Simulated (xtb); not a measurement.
# GFN1-xTB run of [CH7N2Si2]− (SMILES C=N[SiH2][N-][SiH3])

What is the vertical singlet–triplet gap of [CH7N2Si2]− at GFN1-xTB? 

The results are computed with xtb 6.7.1.

1 further run of the same task is left out (set aside as unsound or not needed).

### Step 1. Starting point

[CH7N2Si2]− has 12 atoms, charge -1, and is taken as a singlet. SMILES: `C=N[SiH2][N-][SiH3]`. The shape is that of a GFN2-xTB optimisation. This is one conformer, not always the lowest.

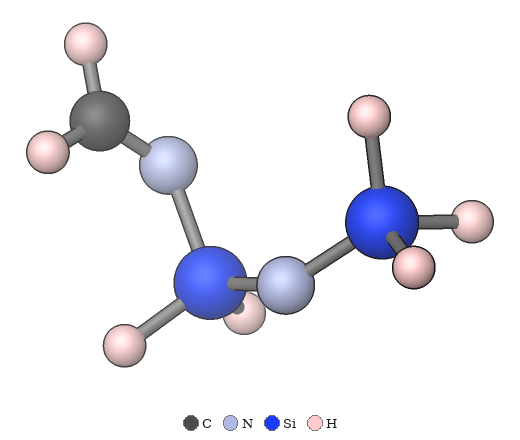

The structure, seen from a chosen angle (carbon dark grey, nitrogen light blue, silicon blue, hydrogen pink).

### Step 2. Energy and forces at GFN1-xTB

The input, mol.coord:

```
$coord
      0.635325923099      2.946895610525      3.377715372417  c
     -1.129810558130      1.901347940292      2.244654485353  n
     -1.357390275319     -1.350530569486      1.533342674783  si
      0.231226888609     -2.229479984572     -1.042826464613  n
      0.636856601260     -1.185255122627     -3.992651150632  si
      0.729566564934      5.014879600487      3.495426412720  h
      2.204611188772      1.972004800092      4.350262922456  h
     -4.162820988154     -1.570249025997      1.659784249781  h
     -0.357252723861     -2.828277501682      3.717884972111  h
      1.852290650097      1.341648856701     -4.375944300490  h
      2.354655443067     -2.995310393838     -5.298565286316  h
     -1.637258714376     -1.017712004417     -5.669064990310  h
$end
```

The run is started by

```console
$ xtb mol.coord --grad --gfn 1 -c -1 > run.log 2> xtb.err
```

What it wrote:

```text
* xtb version 6.7.1
[...]
          :  # basis functions                  46          :
[...]
          :  # electrons                        30          :
[...]
          :  Hamiltonian                  GFN1-xTB          :
[...]
          :  net charge                         -1          :
          :  unpaired electrons                  0          :
[...]
   *** convergence criteria satisfied after 10 iterations ***
[...]
         ::                     SUMMARY                     ::
         :::::::::::::::::::::::::::::::::::::::::::::::::::::
         :: total energy             -16.279334770088 Eh    ::
         :: gradient norm              0.060790797853 Eh/a0 ::
         :: HOMO-LUMO gap              2.783268896199 eV    ::
         ::.................................................::
         :: SCC energy               -16.446920040941 Eh    ::
         :: -> electrostatic           0.133437983807 Eh    ::
         :: repulsion energy           0.172121955082 Eh    ::
         :: dispersion energy         -0.004536684229 Eh    ::
         :: halogen bond corr.         0.000000000000 Eh    ::
         :: add. restraining           0.000000000000 Eh    ::
         :: total charge              -1.000000000000 e     ::
         :::::::::::::::::::::::::::::::::::::::::::::::::::::
[...]
        15        2.0000           -0.2112160              -5.7475 (HOMO)
        16                         -0.1089327              -2.9642 (LUMO)
[...]
     #   Z sym  total        # sym  WBO       # sym  WBO       # sym  WBO
 ---------------------------------------------------------------------------
     1   6 c    3.984 --     2 n    1.922     6 h    0.969     7 h    0.961
     2   7 n    3.106 --     1 c    1.922     3 si   1.077
     3  14 si   4.869 --     4 n    1.605     2 n    1.077     8 h    0.937
                             9 h    0.937     5 si   0.215
     4   7 n    3.378 --     5 si   1.639     3 si   1.605
     5  14 si   4.702 --     4 n    1.639    11 h    0.945    10 h    0.942
                            12 h    0.941     3 si   0.215
     6   1 h    1.032 --     1 c    0.969
     7   1 h    1.011 --     1 c    0.961
     8   1 h    0.985 --     3 si   0.937
     9   1 h    0.985 --     3 si   0.937
    10   1 h    0.983 --     5 si   0.942
    11   1 h    0.983 --     5 si   0.945
[...]
          | TOTAL ENERGY              -16.279334770088 Eh   |
          | GRADIENT NORM               0.060790797853 Eh/α |
          | HOMO-LUMO GAP               2.783268896199 eV   |
           -------------------------------------------------
[...]
```

Standard error:

```text
normal termination of xtb
```

It took 0.048 s on 1 thread of AMD EPYC 9R14 (Zen 4), shared host.

### Step 3. The triplet

The input, struc.xyz:

```xyz
12

C      0.336200     1.559430     1.787410
N     -0.597870     1.006150     1.187820
Si    -0.718300    -0.714670     0.811410
N      0.122360    -1.179790    -0.551840
Si     0.337010    -0.627210    -2.112820
H      0.386070     2.653760     1.849700
H      1.166630     1.043540     2.302060
H     -2.202870    -0.830940     0.878320
H     -0.189050    -1.496660     1.967420
H      0.980190     0.709970    -2.315650
H      1.246030    -1.585050    -2.803880
H     -0.866400    -0.538550    -2.999940
```

The run is started by

```console
$ xtb struc.xyz --json -c -1 --uhf 2 --grad --gfn 1 > out.txt
```

What it wrote:

```text
* xtb version 6.7.1
[...]
          :  # basis functions                  46          :
[...]
          :  # electrons                        30          :
[...]
          :  Hamiltonian                  GFN1-xTB          :
[...]
          :  net charge                         -1          :
          :  unpaired electrons                  2          :
[...]
   *** convergence criteria satisfied after 14 iterations ***
[...]
         ::                     SUMMARY                     ::
         :::::::::::::::::::::::::::::::::::::::::::::::::::::
         :: total energy             -16.161528509768 Eh    ::
         :: gradient norm              0.229745330186 Eh/a0 ::
         :: HOMO-LUMO gap              2.509522405426 eV    ::
         ::.................................................::
         :: SCC energy               -16.329113780625 Eh    ::
         :: -> electrostatic           0.124461451097 Eh    ::
         :: repulsion energy           0.172121955087 Eh    ::
         :: dispersion energy         -0.004536684229 Eh    ::
         :: halogen bond corr.         0.000000000000 Eh    ::
         :: add. restraining           0.000000000000 Eh    ::
         :: total charge              -1.000000000000 e     ::
         :::::::::::::::::::::::::::::::::::::::::::::::::::::
[...]
        16        1.0000           -0.0805990              -2.1932 (HOMO)
        17                          0.0116243               0.3163 (LUMO)
[...]
     #   Z sym  total        # sym  WBO       # sym  WBO       # sym  WBO
 ---------------------------------------------------------------------------
     1   6 C    3.471 --     2 N    1.503     6 H    0.922     7 H    0.907
                             3 Si   0.104
     2   7 N    2.995 --     1 C    1.503     3 Si   1.190     4 N    0.153
     3  14 Si   4.883 --     4 N    1.502     2 N    1.190     8 H    0.938
                             9 H    0.922     5 Si   0.196     1 C    0.104
     4   7 N    3.382 --     5 Si   1.597     3 Si   1.502     2 N    0.153
     5  14 Si   4.660 --     4 N    1.597    11 H    0.942    12 H    0.941
                            10 H    0.935     3 Si   0.196
     6   1 H    1.014 --     1 C    0.922
     7   1 H    1.002 --     1 C    0.907
     8   1 H    0.985 --     3 Si   0.938
     9   1 H    0.989 --     3 Si   0.922
    10   1 H    0.986 --     5 Si   0.935
[...]
          | TOTAL ENERGY              -16.161528509768 Eh   |
          | GRADIENT NORM               0.229745330186 Eh/α |
          | HOMO-LUMO GAP               2.509522405426 eV   |
           -------------------------------------------------
[...]
```

Standard error:

```text
normal termination of xtb
```

It took 0.047 s on 1 thread of AMD EPYC 9R14 (Zen 4), shared host.

### Step 4. Outcome

Level: GFN1-xTB.

| quantity | value |
| --- | --- |
| singlet: total energy | -16.27933 Eh |
| singlet: HOMO energy | -5.75 eV |
| singlet: LUMO energy | -2.96 eV |
| singlet: HOMO–LUMO gap | 2.78 eV |
| singlet: dispersion energy | -11.91 kJ/mol |
| singlet: largest force on an atom | 1.705 eV/Å |
| triplet: total energy | -16.16153 Eh |
| triplet: HOMO energy (partly filled) | -2.19 eV |
| triplet: LUMO energy | 0.32 eV |
| triplet: dispersion energy | -11.91 kJ/mol |
| triplet: largest force on an atom | 8.405 eV/Å |
| vertical energy of the triplet above the singlet | 3.206 eV |

What this shows: The method runs without spin polarisation, so open shells lack the exchange term that lowers high spin: such gaps come out too high and can have the wrong sign. The largest force (singlet) is 1.70 eV/Å: the shape isn't a stationary point for this species at this level. At this shape the triplet lies 3.21 eV (74 kcal/mol) above the singlet.
